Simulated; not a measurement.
## Single-point calculation, with input and output: LaSb

- system: LaSb (4 atoms in the cell)
- method: DFT, HSE06, plane waves, PAW (unnamed code)

The structure was built on a prototype by a generator. The run did not end well. The geometry comes from this level: r2SCAN (a point of a series of strains). It belongs to a series of runs on one base structure; here: shear_xy strain +4.7%. Figures and captions count atoms from 1; the log counts them from 0 in places.

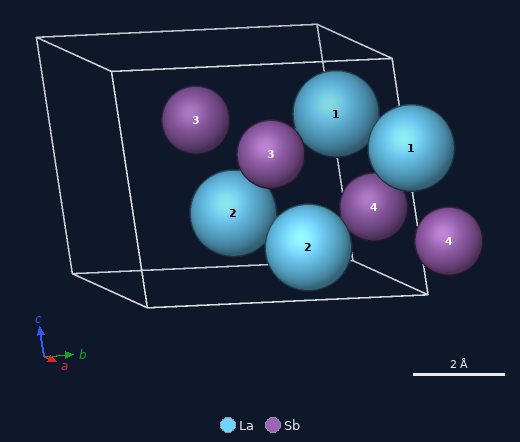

Fig. 1: The input geometry (spheres-only view of the cell of the calculation, set on other vectors, repeated 2 × 1 × 1, seen slightly off an axis; atoms are numbered from 1 in the order of the input).

## Input
```yaml
crystal:
  lattice:
    - [5.5550743706, 0.1313775089, 0.0]
    - [-2.6637609251, 4.7451467704, 0.0]
    - [0.0, 0.0, 6.5014741824]
  atoms:
    - { symbol: La, position: [0.3274624486, 0.6670977591, -0.0625] }
    - { symbol: La, position: [0.6725375514, 0.3329022409, 0.4375] }
    - { symbol: Sb, position: [0.3264070817, 0.6671075857, 0.4375] }
    - { symbol: Sb, position: [0.6735929183, 0.3328924143, 0.9375] }
kpoints:
  mp_grid: { grid: [6, 6, 4] }
  band_path:
    path:
      - [0.0, 0.0, 0.0]
      - [0.5, 0.0, 0.0]
      - [0.3333333333, 0.3333333333, 0.0]
      - [0.0, 0.0, 0.5]
      - [0.5, 0.0, 0.5]
      - [0.3333333333, 0.3333333333, 0.5]
    npoints: 1
hamiltonian:
  xc: hse06
scf:
  occupations: { method: fermi_dirac, width: 0.02 }
  n_extra_bands: 5
output:
  forces: true
  stress: true
  eigenvalues: true
```

Machine: 4 threads of an x86-64 CPU, shared host.

Run as:
```bash
dft run input.yaml --threads 4 --pin off --max-ram 3686MiB --backend cpu --events-out ev --progress --plain --runs-dir out
```

## Log
```
Warning: output.stress: scf.convergence.dr2_threshold = 1e-7 eV (the SCF's general default) is looser than the 4e-10 eV advised for a printed stress (1e-10 eV for each atom of the cell: 4). What an SCF threshold leaves in a stress goes as its square root, and in the free energy as the threshold itself, and one threshold admits the most on a small cell: of the crystals measured, under no hybrid functional and no lock of the moments, on runs that ended without the residual-converged pass, on stresses that held no estimate of that error, the worst erred by over 100 MPa in a component at 1e-7 eV an atom and by under 5 at 1e-10. Set scf.convergence.dr2_threshold to 4e-10 eV or tighter. The threshold is an SCF's pass mark: one that does not reach it within its budget of iterations ends unconverged, or closes short of it on a stop that the run arms, and scf.convergence.dr2_threshold's page says what that costs each kind of run
Warning: output.stress: scf.exx.energy_threshold = 1e-6 eV is looser than the 4e-8 eV advised for a stress under a hybrid functional (1e-8 eV for each atom of the cell: 4). Every SCF of the exchange loop can meet its threshold on dr2 while the loop round them stops early: no threshold on dr2 bounds what that leaves in the stress. Set scf.exx.energy_threshold to 4e-8 eV or tighter. The threshold is the loop's pass mark: a loop that does not reach it within its budget of cycles ends unconverged, and scf.exx.energy_threshold's page has the law
scf.n_extra_bands = 5 over 26 filled bands (N_el = 52.0): the run solves 31 bands
Engine: dft, x86_64-unknown-linux-gnu
Pseudopotentials: kind: paw
Pseudopotential: La, paw, valence charge 11, recommended cutoff 420 eV (normal), La.paw
Pseudopotential: Sb, paw, valence charge 15, recommended cutoff 420 eV (normal), Sb.paw
Functional definition: HSE06
  parameter a = 0.25
  parameter omega = 0.11/bohr
  exchange = pbe_x - a*pbe_x_sr(omega) + a*exact_x_sr(omega)
  correlation = pbe_c
Crystal: 4 atoms, lattice volume = 173.652 Å³
Basis set: ecut = 420 eV, 3405 PW (Γ), exchange–correlation on 80×80×90 points (8 copies of the dense FFT grid, shifted against one another)
Bands: 31, of which v1, the nominal top of the filled ones, is band 26 counted from 1 (25 counted from 0)
Symmetry: 4 space group operations
Space group: P21/m (ITA 11), of the structure as read, at distance tolerance 5.6e-5 Å
k-points: 60 of 144
Non-local potential: La, projectors of the file, l = 0: 3, l = 1: 2, l = 2: 2, l = 3: 3
Non-local potential: Sb, projectors of the file, l = 0: 2, l = 1: 2, l = 2: 2, l = 3: 2
PAW form: soft (Blöchl's): semilocal exchange-correlation on the pseudo side does not see the compensation charge
PAW frozen core: La, regenerated for the run's functional, and the local potential with it (the file was generated under x = pbe(κ = 0.804, μ = 0.2195149727645171), c = pbe(β = 0.06672455060314922))
PAW frozen core: Sb, regenerated for the run's functional, and the local potential with it (the file was generated under x = pbe(κ = 0.804, μ = 0.2195149727645171), c = pbe(β = 0.06672455060314922))
PAW one-centre angular grid: La, 590 points (default); XC on 64 Gauss nodes
PAW one-centre angular grid: Sb, 590 points (default); XC on 64 Gauss nodes
Initial density: superposition of atomic densities (neutral atoms: chi_scale 0, normalization atom), corrected by the library's trained network
Initial wavefunctions: pseudopotential atomic-orbital guess
Functional: x = pbe(κ = 0.804, μ = 0.2195149727645171), c = pbe(β = 0.06672455060314922), warm-up for x = pbe(κ = 0.804, μ = 0.2195149727645171) + 0.25 (exact − pbe) at short range (hse, ω = 0.20786987370883472 Å⁻¹), c = pbe(β = 0.06672455060314922); HSE06 as pw.x's `hse` composes it (authors' and Libxc's form: `xc: wpbeh`)
SCF iter   1: F=—  HF=-25473.275479 eV  |F-HF|=—  |Δ(HF+E_count)|=         —  Δρ=2.01e-3  dr2=8.55e-3  ethr=1.77e-3  ⟨swp⟩=7.6  Hψ=8969  notcnv=0
preconditioner: auto → none  [insulator: Δε(μ)=0.269 eV  Ē_g=4.582 eV  σ=0.020 eV  W_gap=0.56  n_scr=24 (ndim 8)  ℏωp=11.3 eV  f_vac=0.116  D(μ)=0.41/eV (n_scr^D=0)]
iter 2 solved again at ethr=1.35e-6 eV; its pass at ethr=1.65e-5 eV (dr2=7.02e-4 eV) is discarded
SCF iter   2: F=—  HF=-25473.279335 eV  |F-HF|=—  |Δ(HF+E_count)|=   3.86e-3  Δρ=7.55e-4  dr2=7.04e-4  ethr=1.35e-6  ⟨swp⟩=8.0  Hψ=11970  notcnv=3  defer=123
SCF iter   3: F=—  HF=-25473.280000 eV  |F-HF|=—  |Δ(HF+E_count)|=   6.64e-4  Δρ=3.15e-4  dr2=1.19e-4  ethr=1.35e-6  ⟨swp⟩=6.8  Hψ=5157  notcnv=0  defer=69
SCF iter   4: F=—  HF=-25473.280151 eV  |F-HF|=—  |Δ(HF+E_count)|=   1.52e-4  Δρ=1.30e-4  dr2=2.08e-5  ethr=2.29e-7  ⟨swp⟩=5.8  Hψ=5411  notcnv=0  defer=32
SCF iter   5: F=—  HF=-25473.280189 eV  |F-HF|=—  |Δ(HF+E_count)|=   3.78e-5  Δρ=1.64e-5  dr2=5.62e-7  ethr=4.00e-8  ⟨swp⟩=4.7  Hψ=4272  notcnv=0  defer=28
SCF iter   6: F=—  HF=-25473.280191 eV  |F-HF|=—  |Δ(HF+E_count)|=   1.90e-6  Δρ=8.92e-6  dr2=2.72e-7  ethr=1.08e-9  ⟨swp⟩=6.3  Hψ=7202  notcnv=0  defer=15
SCF iter   7: F=—  HF=-25473.280191 eV  |F-HF|=—  |Δ(HF+E_count)|=   1.15e-8  Δρ=2.36e-6  dr2=2.65e-8  ethr=5.24e-10  ⟨swp⟩=5.3  Hψ=4701  notcnv=0  defer=13
SCF iter   8: F=—  HF=-25473.280191 eV  |F-HF|=—  |Δ(HF+E_count)|=  6.73e-10  Δρ=1.01e-6  dr2=3.35e-9  ethr=5.10e-11  ⟨swp⟩=4.8  Hψ=4578  notcnv=0  defer=11
SCF iter   9: F=—  HF=-25473.280191 eV  |F-HF|=—  |Δ(HF+E_count)|=  5.42e-10  Δρ=5.28e-7  dr2=1.27e-9  ethr=6.45e-12  ⟨swp⟩=4.8  Hψ=4402  notcnv=0  defer=10
SCF iter  10: F=-25473.280191 eV  HF=-25473.280191 eV  |F-HF|=1.46e-11  |Δ(HF+E_count)|=  2.26e-10  Δρ=1.29e-7  dr2=2.88e-11  ethr=2.44e-12  ⟨swp⟩=5.3  Hψ=4790  notcnv=0  defer=10
SCF 1 converged in 10 iterations: F = -25473.280191 eV  dr2 = 2.88e-11
```

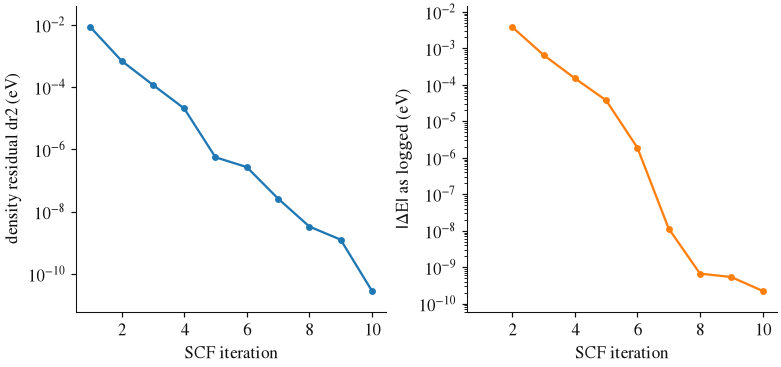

Fig. 2: Convergence of the self-consistent field: density residual dr2 and size of the energy change against the SCF iteration. The run ended after 10 iterations.

```
  greatest PAW one-centre occupation: 0.995 electrons in one spin orbital (limit 2), on the Sb atom at site 3 (counted from 0), in its partial waves of l = 2
```

## Outcome

| quantity | value |
| --- | --- |
| outcome | stopped at the time limit |
| space group (tolerance 0.01 Å) | P2₁/m (11) |
| wall time | 3.1 min |
| peak memory | 0.05 GiB |

## Diagnosis

The run was cut off by its time limit, so the output is incomplete. The program warns: the exchange loop's threshold is looser than advised for the stress; the SCF threshold is looser than advised for the printed stress.
